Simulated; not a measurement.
**Run report: CH5Ga, molecular dynamics (part 1 of 3)**

The run: molecular dynamics of CH5Ga. Method and program: RHF/def2-TZVP.

It belongs to a series of runs on one base structure; here: dynamics from the highest image of the converged band. Figures and captions count atoms from 1; the log counts them from 0 in places.

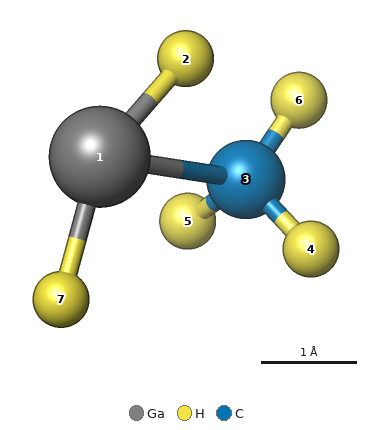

*The starting structure (ball-and-stick view, seen at a tilt; atoms are numbered from 1 in the order of the input). Sticks mark near contacts.*

Bond lengths as drawn: C–Ga 2.33 Å, C–H 1.08 Å and Ga–H 1.55 to 1.56 Å.

**Input file**
```yaml
crystal:
  periodic: [false, false, false]
  atoms:
    - { symbol: Ga, position_ang: [-0.251481, 0.030255, 0.566133] }
    - { symbol: H, position_ang: [0.939665, 0.336983, 1.515783] }
    - { symbol: C, position_ang: [2.048908, 0.020814, 0.214159] }
    - { symbol: H, position_ang: [2.215603, -0.993948, -0.130017] }
    - { symbol: H, position_ang: [2.148735, 0.728547, -0.601477] }
    - { symbol: H, position_ang: [2.757867, 0.261857, 0.99428] }
    - { symbol: H, position_ang: [-0.649198, -0.384606, -0.88166] }
basis:
  gaussian: { orbitals: def2-TZVP }
hamiltonian:
  xc: hf
md:
  timestep: 0.5
  n_steps: 200
  ensemble: nve
  temperature: 300.0
  initial_velocities: maxwell_boltzmann
  seed: 10952
```

Hardware: 2 threads of Arm Neoverse V1, 24 GiB of memory available, shared host.

Run as:
```bash
dft run input.yaml --threads 2 --pin off --max-ram 3072MiB --backend cpu --events-out ev --progress --plain --runs-dir out
```

**The program's output**
```
Engine: dft, aarch64-unknown-linux-gnu
Functional definition: HF
  exchange = exact_x
  correlation = 0
935 factors; their error is unknown
mean field evaluation 1: about -53435.8851 eV, gradient 3.3e1 eV
mean field evaluation 2: about -53437.8615 eV, gradient 2.4e1 eV
mean field evaluation 4: about -53439.3295 eV, gradient 1.5e0 eV
mean field evaluation 8: about -53439.3389 eV, gradient 5.2e-2 eV
mean field -53440.14534731 eV, -1963.8891184821 hartree, gradient 1.9e-5 eV, S^2 0.000000; 0 other end points of the search recorded, 0 dependent functions left out
the calculation of the forces begins
reference -53440.14534731 eV, -1963.8891184821 hartree; 21, 21 occupied and 88, 88 virtual orbitals, 935 factors
md step     0: t =     0.00 fs  T =   300.0 K  F+E_penalty+E_count = -53440.14534731 eV  E_kin = 0.193890 eV  conserved = -53439.95145731 eV  (35 SCF iters)
these checks for a lower state are left out or cut short: starts, cluster_reference, orbital_swaps, neighbouring_geometries, increment
935 factors; their error is unknown
mean field evaluation 16: about -53439.3311 eV, gradient 9.9e-1 eV
mean field -53440.13971377 eV, -1963.8889114534 hartree, gradient 1.5e-5 eV, S^2 0.000000; 0 other end points of the search recorded, 0 dependent functions left out
the calculation of the forces begins
reference -53440.13971377 eV, -1963.8889114534 hartree; 21, 21 occupied and 88, 88 virtual orbitals, 935 factors
md step     1: t =     0.50 fs  T =   291.4 K  F+E_penalty+E_count = -53440.13971377 eV  E_kin = 0.188336 eV  conserved = -53439.95137774 eV  (35 SCF iters)
[... from here on the SCF iterations and repeated set-up lines of each step are left out, up to the last step ...]
md step     2: t =     1.00 fs  T =   267.6 K  F+E_penalty+E_count = -53440.12407908 eV  E_kin = 0.172920 eV  conserved = -53439.95115886 eV  (34 SCF iters)
md step     3: t =     1.50 fs  T =   233.6 K  F+E_penalty+E_count = -53440.10185132 eV  E_kin = 0.150990 eV  conserved = -53439.95086179 eV  (34 SCF iters)
md step     4: t =     2.00 fs  T =   196.6 K  F+E_penalty+E_count = -53440.07763974 eV  E_kin = 0.127059 eV  conserved = -53439.95058048 eV  (35 SCF iters)
md step     5: t =     2.50 fs  T =   163.1 K  F+E_penalty+E_count = -53440.05581493 eV  E_kin = 0.105416 eV  conserved = -53439.95039939 eV  (35 SCF iters)
md step     6: t =     3.00 fs  T =   137.5 K  F+E_penalty+E_count = -53440.03922283 eV  E_kin = 0.088872 eV  conserved = -53439.95035054 eV  (34 SCF iters)
md step     7: t =     3.50 fs  T =   121.1 K  F+E_penalty+E_count = -53440.02868594 eV  E_kin = 0.078284 eV  conserved = -53439.95040178 eV  (34 SCF iters)
md step     8: t =     4.00 fs  T =   112.9 K  F+E_penalty+E_count = -53440.02346730 eV  E_kin = 0.072983 eV  conserved = -53439.95048464 eV  (34 SCF iters)
md step     9: t =     4.50 fs  T =   111.0 K  F+E_penalty+E_count = -53440.02229627 eV  E_kin = 0.071759 eV  conserved = -53439.95053752 eV  (34 SCF iters)
md step    10: t =     5.00 fs  T =   114.2 K  F+E_penalty+E_count = -53440.02431831 eV  E_kin = 0.073785 eV  conserved = -53439.95053353 eV  (35 SCF iters)
md step    11: t =     5.50 fs  T =   122.3 K  F+E_penalty+E_count = -53440.02953777 eV  E_kin = 0.079056 eV  conserved = -53439.95048211 eV  (34 SCF iters)
md step    12: t =     6.00 fs  T =   136.6 K  F+E_penalty+E_count = -53440.03870463 eV  E_kin = 0.088291 eV  conserved = -53439.95041395 eV  (34 SCF iters)
md step    13: t =     6.50 fs  T =   158.6 K  F+E_penalty+E_count = -53440.05285790 eV  E_kin = 0.102495 eV  conserved = -53439.95036335 eV  (34 SCF iters)
md step    14: t =     7.00 fs  T =   189.4 K  F+E_penalty+E_count = -53440.07279649 eV  E_kin = 0.122441 eV  conserved = -53439.95035544 eV  (34 SCF iters)
md step    15: t =     7.50 fs  T =   229.4 K  F+E_penalty+E_count = -53440.09868475 eV  E_kin = 0.148285 eV  conserved = -53439.95039928 eV  (34 SCF iters)
md step    16: t =     8.00 fs  T =   277.6 K  F+E_penalty+E_count = -53440.12991088 eV  E_kin = 0.179426 eV  conserved = -53439.95048527 eV  (33 SCF iters)
md step    17: t =     8.50 fs  T =   332.1 K  F+E_penalty+E_count = -53440.16524621 eV  E_kin = 0.214661 eV  conserved = -53439.95058550 eV  (33 SCF iters)
md step    18: t =     9.00 fs  T =   390.9 K  F+E_penalty+E_count = -53440.20329816 eV  E_kin = 0.252641 eV  conserved = -53439.95065754 eV  (33 SCF iters)
md step    19: t =     9.50 fs  T =   452.6 K  F+E_penalty+E_count = -53440.24319066 eV  E_kin = 0.292538 eV  conserved = -53439.95065288 eV  (33 SCF iters)
md step    20: t =    10.00 fs  T =   518.0 K  F+E_penalty+E_count = -53440.28533168 eV  E_kin = 0.334801 eV  conserved = -53439.95053090 eV  (60 SCF iters)
md step    21: t =    10.50 fs  T =   590.7 K  F+E_penalty+E_count = -53440.33204036 eV  E_kin = 0.381762 eV  conserved = -53439.95027794 eV  (33 SCF iters)
md step    22: t =    11.00 fs  T =   677.4 K  F+E_penalty+E_count = -53440.38774019 eV  E_kin = 0.437815 eV  conserved = -53439.94992520 eV  (33 SCF iters)
md step    23: t =    11.50 fs  T =   787.4 K  F+E_penalty+E_count = -53440.45845477 eV  E_kin = 0.508901 eV  conserved = -53439.94955393 eV  (32 SCF iters)
md step    24: t =    12.00 fs  T =   930.3 K  F+E_penalty+E_count = -53440.55054705 eV  E_kin = 0.601271 eV  conserved = -53439.94927637 eV  (32 SCF iters)
md step    25: t =    12.50 fs  T =  1113.7 K  F+E_penalty+E_count = -53440.66900673 eV  E_kin = 0.719813 eV  conserved = -53439.94919393 eV  (32 SCF iters)
md step    26: t =    13.00 fs  T =  1340.8 K  F+E_penalty+E_count = -53440.81591538 eV  E_kin = 0.866561 eV  conserved = -53439.94935410 eV  (31 SCF iters)
md step    27: t =    13.50 fs  T =  1609.1 K  F+E_penalty+E_count = -53440.98972419 eV  E_kin = 1.039990 eV  conserved = -53439.94973395 eV  (31 SCF iters)
md step    28: t =    14.00 fs  T =  1911.4 K  F+E_penalty+E_count = -53441.18558573 eV  E_kin = 1.235326 eV  conserved = -53439.95025996 eV  (32 SCF iters)
md step    29: t =    14.50 fs  T =  2236.7 K  F+E_penalty+E_count = -53441.39645467 eV  E_kin = 1.445610 eV  conserved = -53439.95084501 eV  (31 SCF iters)
md step    30: t =    15.00 fs  T =  2573.1 K  F+E_penalty+E_count = -53441.61440178 eV  E_kin = 1.662983 eV  conserved = -53439.95141920 eV  (30 SCF iters)
md step    31: t =    15.50 fs  T =  2908.5 K  F+E_penalty+E_count = -53441.83167900 eV  E_kin = 1.879738 eV  conserved = -53439.95194052 eV  (31 SCF iters)
md step    32: t =    16.00 fs  T =  3232.2 K  F+E_penalty+E_count = -53442.04135922 eV  E_kin = 2.088968 eV  conserved = -53439.95239095 eV  (30 SCF iters)
md step    33: t =    16.50 fs  T =  3535.3 K  F+E_penalty+E_count = -53442.23760229 eV  E_kin = 2.284835 eV  conserved = -53439.95276695 eV  (30 SCF iters)
md step    34: t =    17.00 fs  T =  3810.3 K  F+E_penalty+E_count = -53442.41568658 eV  E_kin = 2.462614 eV  conserved = -53439.95307209 eV  (31 SCF iters)
md step    35: t =    17.50 fs  T =  4051.7 K  F+E_penalty+E_count = -53442.57192805 eV  E_kin = 2.618616 eV  conserved = -53439.95331188 eV  (31 SCF iters)
md step    36: t =    18.00 fs  T =  4255.1 K  F+E_penalty+E_count = -53442.70356524 eV  E_kin = 2.750074 eV  conserved = -53439.95349152 eV  (29 SCF iters)
md step    37: t =    18.50 fs  T =  4417.5 K  F+E_penalty+E_count = -53442.80864913 eV  E_kin = 2.855034 eV  conserved = -53439.95361502 eV  (29 SCF iters)
md step    38: t =    19.00 fs  T =  4537.0 K  F+E_penalty+E_count = -53442.88596312 eV  E_kin = 2.932280 eV  conserved = -53439.95368307 eV  (29 SCF iters)
md step    39: t =    19.50 fs  T =  4612.9 K  F+E_penalty+E_count = -53442.93500538 eV  E_kin = 2.981314 eV  conserved = -53439.95369117 eV  (29 SCF iters)
md step    40: t =    20.00 fs  T =  4645.6 K  F+E_penalty+E_count = -53442.95606590 eV  E_kin = 3.002437 eV  conserved = -53439.95362887 eV  (29 SCF iters)
md step    41: t =    20.50 fs  T =  4637.0 K  F+E_penalty+E_count = -53442.95040563 eV  E_kin = 2.996923 eV  conserved = -53439.95348275 eV  (29 SCF iters)
md step    42: t =    21.00 fs  T =  4591.1 K  F+E_penalty+E_count = -53442.92047856 eV  E_kin = 2.967233 eV  conserved = -53439.95324551 eV  (29 SCF iters)
md step    43: t =    21.50 fs  T =  4513.6 K  F+E_penalty+E_count = -53442.87004630 eV  E_kin = 2.917116 eV  conserved = -53439.95293050 eV  (29 SCF iters)
md step    44: t =    22.00 fs  T =  4411.9 K  F+E_penalty+E_count = -53442.80397461 eV  E_kin = 2.851394 eV  conserved = -53439.95258064 eV  (29 SCF iters)
md step    45: t =    22.50 fs  T =  4294.2 K  F+E_penalty+E_count = -53442.72757700 eV  E_kin = 2.775313 eV  conserved = -53439.95226385 eV  (29 SCF iters)
md step    46: t =    23.00 fs  T =  4167.6 K  F+E_penalty+E_count = -53442.64559746 eV  E_kin = 2.693550 eV  conserved = -53439.95204722 eV  (29 SCF iters)
md step    47: t =    23.50 fs  T =  4037.2 K  F+E_penalty+E_count = -53442.56121602 eV  E_kin = 2.609252 eV  conserved = -53439.95196420 eV  (29 SCF iters)
md step    48: t =    24.00 fs  T =  3904.6 K  F+E_penalty+E_count = -53442.47555911 eV  E_kin = 2.523561 eV  conserved = -53439.95199789 eV  (29 SCF iters)
md step    49: t =    24.50 fs  T =  3768.9 K  F+E_penalty+E_count = -53442.38796066 eV  E_kin = 2.435867 eV  conserved = -53439.95209366 eV  (29 SCF iters)
md step    50: t =    25.00 fs  T =  3627.7 K  F+E_penalty+E_count = -53442.29679423 eV  E_kin = 2.344604 eV  conserved = -53439.95219033 eV  (29 SCF iters)
md step    51: t =    25.50 fs  T =  3478.5 K  F+E_penalty+E_count = -53442.20041576 eV  E_kin = 2.248168 eV  conserved = -53439.95224804 eV  (29 SCF iters)
md step    52: t =    26.00 fs  T =  3319.7 K  F+E_penalty+E_count = -53442.09780428 eV  E_kin = 2.145548 eV  conserved = -53439.95225595 eV  (29 SCF iters)
md step    53: t =    26.50 fs  T =  3151.1 K  F+E_penalty+E_count = -53441.98876457 eV  E_kin = 2.036541 eV  conserved = -53439.95222365 eV  (29 SCF iters)
md step    54: t =    27.00 fs  T =  2973.3 K  F+E_penalty+E_count = -53441.87380653 eV  E_kin = 1.921640 eV  conserved = -53439.95216628 eV  (30 SCF iters)
md step    55: t =    27.50 fs  T =  2787.9 K  F+E_penalty+E_count = -53441.75391841 eV  E_kin = 1.801825 eV  conserved = -53439.95209331 eV  (29 SCF iters)
md step    56: t =    28.00 fs  T =  2596.9 K  F+E_penalty+E_count = -53441.63040997 eV  E_kin = 1.678406 eV  conserved = -53439.95200365 eV  (30 SCF iters)
md step    57: t =    28.50 fs  T =  2402.9 K  F+E_penalty+E_count = -53441.50490755 eV  E_kin = 1.553021 eV  conserved = -53439.95188671 eV  (30 SCF iters)
md step    58: t =    29.00 fs  T =  2209.1 K  F+E_penalty+E_count = -53441.37949565 eV  E_kin = 1.427769 eV  conserved = -53439.95172634 eV  (30 SCF iters)
md step    59: t =    29.50 fs  T =  2019.9 K  F+E_penalty+E_count = -53441.25695199 eV  E_kin = 1.305447 eV  conserved = -53439.95150504 eV  (31 SCF iters)
md step    60: t =    30.00 fs  T =  1840.9 K  F+E_penalty+E_count = -53441.14100937 eV  E_kin = 1.189801 eV  conserved = -53439.95120852 eV  (54 SCF iters)
md step    61: t =    30.50 fs  T =  1679.9 K  F+E_penalty+E_count = -53441.03657287 eV  E_kin = 1.085742 eV  conserved = -53439.95083069 eV  (32 SCF iters)
md step    62: t =    31.00 fs  T =  1546.4 K  F+E_penalty+E_count = -53440.94980515 eV  E_kin = 0.999423 eV  conserved = -53439.95038194 eV  (32 SCF iters)
md step    63: t =    31.50 fs  T =  1451.4 K  F+E_penalty+E_count = -53440.88795020 eV  E_kin = 0.938050 eV  conserved = -53439.94990009 eV  (32 SCF iters)
md step    64: t =    32.00 fs  T =  1406.9 K  F+E_penalty+E_count = -53440.85873231 eV  E_kin = 0.909272 eV  conserved = -53439.94945988 eV  (32 SCF iters)
md step    65: t =    32.50 fs  T =  1423.5 K  F+E_penalty+E_count = -53440.86920498 eV  E_kin = 0.920035 eV  conserved = -53439.94917047 eV  (32 SCF iters)
md step    66: t =    33.00 fs  T =  1508.5 K  F+E_penalty+E_count = -53440.92410859 eV  E_kin = 0.974955 eV  conserved = -53439.94915316 eV  (32 SCF iters)
md step    67: t =    33.50 fs  T =  1662.7 K  F+E_penalty+E_count = -53441.02409289 eV  E_kin = 1.074592 eV  conserved = -53439.94950103 eV  (32 SCF iters)
md step    68: t =    34.00 fs  T =  1878.6 K  F+E_penalty+E_count = -53441.16440376 eV  E_kin = 1.214164 eV  conserved = -53439.95023938 eV  (30 SCF iters)
md step    69: t =    34.50 fs  T =  2140.3 K  F+E_penalty+E_count = -53441.33461226 eV  E_kin = 1.383307 eV  conserved = -53439.95130480 eV  (30 SCF iters)
md step    70: t =    35.00 fs  T =  2424.8 K  F+E_penalty+E_count = -53441.51968209 eV  E_kin = 1.567138 eV  conserved = -53439.95254432 eV  (30 SCF iters)
md step    71: t =    35.50 fs  T =  2705.6 K  F+E_penalty+E_count = -53441.70235730 eV  E_kin = 1.748633 eV  conserved = -53439.95372421 eV  (29 SCF iters)
md step    72: t =    36.00 fs  T =  2958.5 K  F+E_penalty+E_count = -53441.86666337 eV  E_kin = 1.912107 eV  conserved = -53439.95455611 eV  (29 SCF iters)
md step    73: t =    36.50 fs  T =  3167.7 K  F+E_penalty+E_count = -53442.00205237 eV  E_kin = 2.047285 eV  conserved = -53439.95476708 eV  (29 SCF iters)
md step    74: t =    37.00 fs  T =  3331.0 K  F+E_penalty+E_count = -53442.10708641 eV  E_kin = 2.152845 eV  conserved = -53439.95424120 eV  (29 SCF iters)
md step    75: t =    37.50 fs  T =  3462.0 K  F+E_penalty+E_count = -53442.19064391 eV  E_kin = 2.237460 eV  conserved = -53439.95318439 eV  (29 SCF iters)
md step    76: t =    38.00 fs  T =  3584.0 K  F+E_penalty+E_count = -53442.26849261 eV  E_kin = 2.316336 eV  conserved = -53439.95215695 eV  (28 SCF iters)
md step    77: t =    38.50 fs  T =  3718.5 K  F+E_penalty+E_count = -53442.35510483 eV  E_kin = 2.403291 eV  conserved = -53439.95181340 eV  (28 SCF iters)
md step    78: t =    39.00 fs  T =  3871.4 K  F+E_penalty+E_count = -53442.45453714 eV  E_kin = 2.502082 eV  conserved = -53439.95245483 eV  (28 SCF iters)
md step    79: t =    39.50 fs  T =  4027.0 K  F+E_penalty+E_count = -53442.55645550 eV  E_kin = 2.602663 eV  conserved = -53439.95379233 eV  (28 SCF iters)
md step    80: t =    40.00 fs  T =  4154.7 K  F+E_penalty+E_count = -53442.64034845 eV  E_kin = 2.685173 eV  conserved = -53439.95517523 eV  (28 SCF iters)
md step    81: t =    40.50 fs  T =  4222.1 K  F+E_penalty+E_count = -53442.68479573 eV  E_kin = 2.728758 eV  conserved = -53439.95603802 eV  (28 SCF iters)
md step    82: t =    41.00 fs  T =  4207.9 K  F+E_penalty+E_count = -53442.67569437 eV  E_kin = 2.719535 eV  conserved = -53439.95615976 eV  (28 SCF iters)
md step    83: t =    41.50 fs  T =  4106.6 K  F+E_penalty+E_count = -53442.60973927 eV  E_kin = 2.654111 eV  conserved = -53439.95562839 eV  (28 SCF iters)
md step    84: t =    42.00 fs  T =  3928.2 K  F+E_penalty+E_count = -53442.49344300 eV  E_kin = 2.538765 eV  conserved = -53439.95467765 eV  (28 SCF iters)
md step    85: t =    42.50 fs  T =  3692.3 K  F+E_penalty+E_count = -53442.33987423 eV  E_kin = 2.386315 eV  conserved = -53439.95355944 eV  (28 SCF iters)
md step    86: t =    43.00 fs  T =  3423.3 K  F+E_penalty+E_count = -53442.16495978 eV  E_kin = 2.212473 eV  conserved = -53439.95248662 eV  (28 SCF iters)
md step    87: t =    43.50 fs  T =  3145.1 K  F+E_penalty+E_count = -53441.98426041 eV  E_kin = 2.032649 eV  conserved = -53439.95161103 eV  (28 SCF iters)
md step    88: t =    44.00 fs  T =  2877.3 K  F+E_penalty+E_count = -53441.81062188 eV  E_kin = 1.859615 eV  conserved = -53439.95100673 eV  (28 SCF iters)
md step    89: t =    44.50 fs  T =  2634.0 K  F+E_penalty+E_count = -53441.65298961 eV  E_kin = 1.702327 eV  conserved = -53439.95066306 eV  (29 SCF iters)
md step    90: t =    45.00 fs  T =  2423.0 K  F+E_penalty+E_count = -53441.51649814 eV  E_kin = 1.565993 eV  conserved = -53439.95050517 eV  (29 SCF iters)
md step    91: t =    45.50 fs  T =  2248.3 K  F+E_penalty+E_count = -53441.40353379 eV  E_kin = 1.453094 eV  conserved = -53439.95044008 eV  (29 SCF iters)
md step    92: t =    46.00 fs  T =  2111.6 K  F+E_penalty+E_count = -53441.31509798 eV  E_kin = 1.364696 eV  conserved = -53439.95040204 eV  (29 SCF iters)
md step    93: t =    46.50 fs  T =  2013.7 K  F+E_penalty+E_count = -53441.25179561 eV  E_kin = 1.301422 eV  conserved = -53439.95037318 eV  (29 SCF iters)
md step    94: t =    47.00 fs  T =  1955.4 K  F+E_penalty+E_count = -53441.21412099 eV  E_kin = 1.263745 eV  conserved = -53439.95037602 eV  (29 SCF iters)
md step    95: t =    47.50 fs  T =  1936.7 K  F+E_penalty+E_count = -53441.20212768 eV  E_kin = 1.251676 eV  conserved = -53439.95045199 eV  (29 SCF iters)
md step    96: t =    48.00 fs  T =  1956.0 K  F+E_penalty+E_count = -53441.21480208 eV  E_kin = 1.264163 eV  conserved = -53439.95063957 eV  (29 SCF iters)
md step    97: t =    48.50 fs  T =  2009.2 K  F+E_penalty+E_count = -53441.24948061 eV  E_kin = 1.298521 eV  conserved = -53439.95095965 eV  (52 SCF iters)
md step    98: t =    49.00 fs  T =  2089.0 K  F+E_penalty+E_count = -53441.30154148 eV  E_kin = 1.350130 eV  conserved = -53439.95141101 eV  (29 SCF iters)
md step    99: t =    49.50 fs  T =  2185.5 K  F+E_penalty+E_count = -53441.36445921 eV  E_kin = 1.412487 eV  conserved = -53439.95197186 eV  (29 SCF iters)
md step   100: t =    50.00 fs  T =  2286.3 K  F+E_penalty+E_count = -53441.43021012 eV  E_kin = 1.477608 eV  conserved = -53439.95260259 eV  (30 SCF iters)
md step   101: t =    50.50 fs  T =  2377.8 K  F+E_penalty+E_count = -53441.48998823 eV  E_kin = 1.536743 eV  conserved = -53439.95324546 eV  (30 SCF iters)
md step   102: t =    51.00 fs  T =  2446.9 K  F+E_penalty+E_count = -53441.53522646 eV  E_kin = 1.581406 eV  conserved = -53439.95382049 eV  (30 SCF iters)
md step   103: t =    51.50 fs  T =  2483.0 K  F+E_penalty+E_count = -53441.55896148 eV  E_kin = 1.604739 eV  conserved = -53439.95422249 eV  (30 SCF iters)
md step   104: t =    52.00 fs  T =  2480.6 K  F+E_penalty+E_count = -53441.55752838 eV  E_kin = 1.603191 eV  conserved = -53439.95433716 eV  (30 SCF iters)
md step   105: t =    52.50 fs  T =  2441.9 K  F+E_penalty+E_count = -53441.53227240 eV  E_kin = 1.578177 eV  conserved = -53439.95409554 eV  (30 SCF iters)
md step   106: t =    53.00 fs  T =  2377.9 K  F+E_penalty+E_count = -53441.49038755 eV  E_kin = 1.536812 eV  conserved = -53439.95357597 eV  (30 SCF iters)
md step   107: t =    53.50 fs  T =  2306.0 K  F+E_penalty+E_count = -53441.44343741 eV  E_kin = 1.490357 eV  conserved = -53439.95307994 eV  (29 SCF iters)
```

Timing: the run behind this (7 atoms in its input) took 2.7 min of wall time on 2 threads of Arm Neoverse V1. The machine was shared, and the program was a development build.
